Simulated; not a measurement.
# Si(111) ending in OH, face by face

A Si(111) slab of 6 atomic planes whose upper face ends in OH on 50 % of the surface atoms and hydrogen on the rest, and whose lower face ends in hydrogen (a = 3.840 Å in the plane for the 1 × 1 cell; the run's own cell, to which the k-points belong, is 2 × 2). Each panel weighs the states by their share in the outer region on that side and the vacuum beyond, unfolded onto the zone of the 1 × 1 surface cell. Taken from a PBE calculation by the program (a plane-wave cutoff of 420 eV and 3 × 3 × 1 k-points). Zero is the highest filled state on the path.

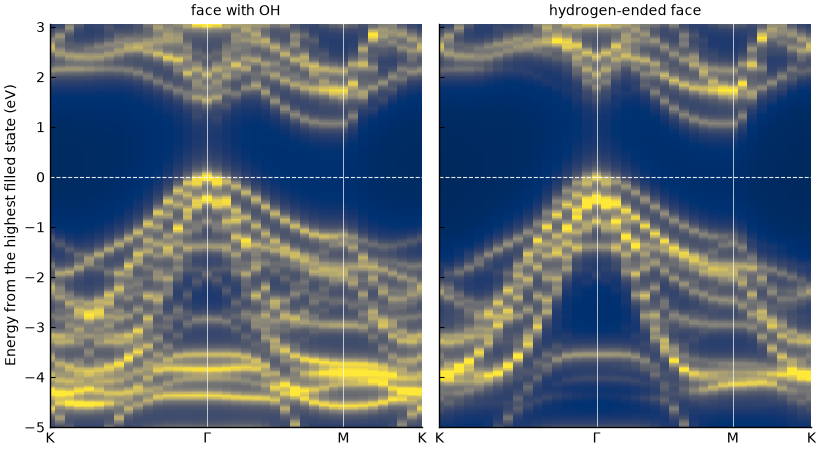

Some levels keep to one side. These, for example, have over 60 % of the weight in the outer layers of one face and under 10 % in those of the other:

| held by | point | energy (eV) | share there (%) | share at the other face (%) |
| --- | --- | --- | --- | --- |
| face with OH | Γ | −3.85 | 95 | 1 |
| face with OH | Γ | −4.37 | 95 | 2 |
| face with OH | M | −4.58 | 81 | 2 |

The region with OH holds one atomic plane of Si and that of the other face two, so Si's own bands carry less weight in the former. For comparison, half of the levels shown have more than 21 % of their weight in the outer layers with OH and more than 22 % in those of the other face. In so thin a slab bulk bands appear as separate lines too, which reach both faces. For this picture levels are drawn 160 meV wide (full width at half height); bright means much weight. Each panel has its own colour scale. Spin–orbit coupling is left out.

Cost of the run (SCF, states at listed k-points and DOS, PBE, Si12H4O, 34 atoms, k-mesh 3×3×1, cutoff 420 eV): 2.3 min of wall time on 4 threads of Intel Xeon Platinum 8488C (Sapphire Rapids), shared host.
